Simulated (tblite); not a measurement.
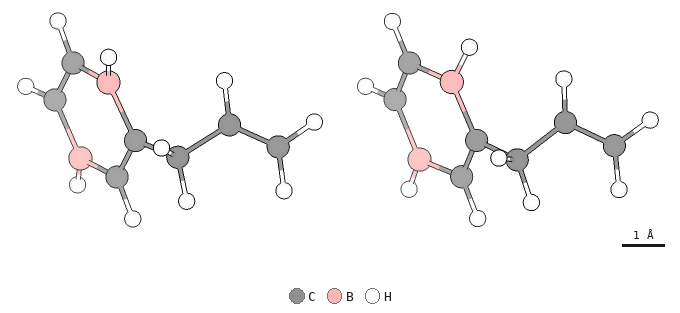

Two geometries of C7H10B2, drawn at one scale. One is the start of a relaxation, the other its converged end. A ball-and-stick model, seen at a tilt.

Method: tblite, GFN2-xTB geometry optimisation, gas phase. 

Which of the two is the end point?

Answer. The left one is the relaxed one. The largest move after the best rigid fit is that of an H atom, 0.66 Å. By element the largest moves are H 0.66 Å, C 0.15 Å, B 0.11 Å. Among the contacts that change: B–C 1.575 → 1.543 Å, C–C 1.347 → 1.319 Å, B–H 1.197 → 1.173 Å, C–H 1.117 → 1.095 Å. Bond angles that change, for instance: C–C–H 124.6° → 115.0°, C–C–C 117.2° → 124.4°, C–C–H 122.7° → 117.9°. Groups turn about B–C by about 25°, B–C by about 20°. The energy falls by 28.0 kJ/mol in 88 geometry steps. The run took 1.1 s on 1 thread of Arm Neoverse N1, with other jobs on the host.
